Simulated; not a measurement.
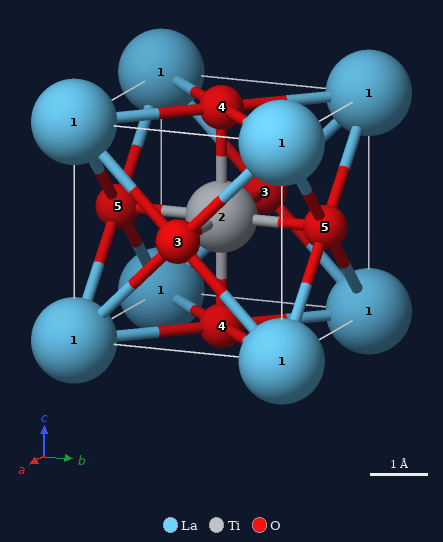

The structure (ball-and-stick view of the cell of the calculation, seen slightly off an axis; atoms are numbered from 1 in the order of the input).

# Run report: LaTiO3, single-point calculation

- system: LaTiO3 (Pm-3m, 5 atoms in the cell)
- method: DFT, PBE, plane waves, PAW, Ueff = 4 eV on La g

The structure was built on a prototype by a generator; it need not be a known phase.

Input file
```yaml
crystal:
  lattice:
    - [3.9535585198, 0.0, 0.0]
    - [0.0, 3.9535585198, 0.0]
    - [0.0, 0.0, 3.9535585198]
  atoms:
    - { symbol: La, position: [0.0, 0.0, 0.0] }
    - { symbol: Ti, position: [0.5, 0.5, 0.5], spin: 1.0 }
    - { symbol: O, position: [0.0, 0.5, 0.5] }
    - { symbol: O, position: [0.5, 0.5, 0.0] }
    - { symbol: O, position: [0.5, 0.0, 0.5] }
basis:
  ecutwfc: 420
  ecutrho_ratio: 4
kpoints:
  mp_grid: { grid: [8, 8, 8] }
hamiltonian:
  xc: pbe
  hubbard: { sites: [{ species: La, l: g, u_eff: 4.0 }] }
scf:
  occupations: { method: gaussian, width: 0.05 }
  max_iter: 75
output:
  forces: true
  stress: true
magnetization:
  spin_polarized: true
```

Command:
```bash
dft run input.yaml --threads 4 --pin off --max-ram 8192MiB --backend cpu --events-out ev --progress --plain --runs-dir out
```

The program's output
```
Error: YAML parse error: error: line 19 column 12: hamiltonian.hubbard: unknown variant `g`, expected one of `s`, `p`, `d`, `f`
  --> <input>:19:12
   |
17 | hamiltonian:
18 |   xc: pbe
19 |   hubbard: { sites: [{ species: La, l: g, u_eff: 4.0 }] }
   |            ^ hamiltonian.hubbard: unknown variant `g`, expected one of `s`, `p`, `d`, `f`
20 | scf:
21 |   occupations: { method: gaussian, width: 0.05 }
   |
```

What the run reported

```json
{"quantity": "outcome", "value": "refused by the program"}
{"quantity": "space group (tolerance 0.01 Å)", "value": "Pm-3m (221)"}
{"quantity": "hardware", "value": "4 threads of AMD EPYC (Zen 3), 32 GiB of memory available, shared host"}
```

What went wrong

The input was spoiled on purpose: a U on a shell that isn't there (`hamiltonian.hubbard`). The program refused the input: “YAML parse error: error: line 19 column 12: hamiltonian.hubbard: unknown variant `g`, expected one of `s`, `p`, `d`, `f` --> <input>:19:12 | 17 | hamiltonian: 18 | xc: pbe 19 | hubbard: { sites: [{ species: La, l: g, u_eff: 4.0 }] } | ^ hamiltonian.hubbard: unknown variant `g`, expected one of `s`, `p`, `d`, `f` 20 | …”

The run behind this (5 atoms in its input) lasted 0.04 s of wall time on 4 threads of AMD EPYC 7R43 (Zen 3). The machine was shared, so the time is rough. The program was a development build.
